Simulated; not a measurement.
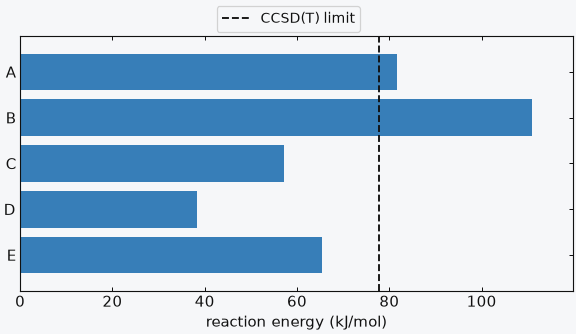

Electronic reaction energy of CH₅ClGeO₂ (C[O][GeH]([OH])[Cl]) → CH₄O (CO) + GeHOCl ([OH][Ge][Cl]) [singlet] (SMILES in brackets) at several levels (functionals in def2-TZVPP unless a basis is named), isolated molecules at PBE0-D4 triple-zeta geometries, minima by their frequencies, no zero-point or thermal terms. The line is frozen-core CCSD(T) at the basis limit (MP2 extrapolated from triple and quadruple zeta, plus CCSD(T) less MP2 in a smaller set). RPA holds a correlation term that converges slowly with the basis, so part of the distance to the limit is basis error. No dispersion term is added to CAM-B3LYP. The distance of MP2/def2-SVP to the limit includes basis error. The limit lies 16.1 kJ/mol from CCSD(T)/def2-TZVPP, so the line itself is uncertain by a part of that.

The letters stand for B3LYP-D4, BLYP-D4, CAM-B3LYP, MP2/def2-SVP and RPA. Which is which?

Answer. A: RPA (81.6 kJ/mol); B: MP2/def2-SVP (110.9 kJ/mol); C: B3LYP-D4 (57.1 kJ/mol); D: BLYP-D4 (38.3 kJ/mol); E: CAM-B3LYP (65.3 kJ/mol).

Note: no scalar relativity up to krypton; outer-core shells are correlated without core-valence functions, which makes the correlated values less sure; one conformer of each flexible molecule.
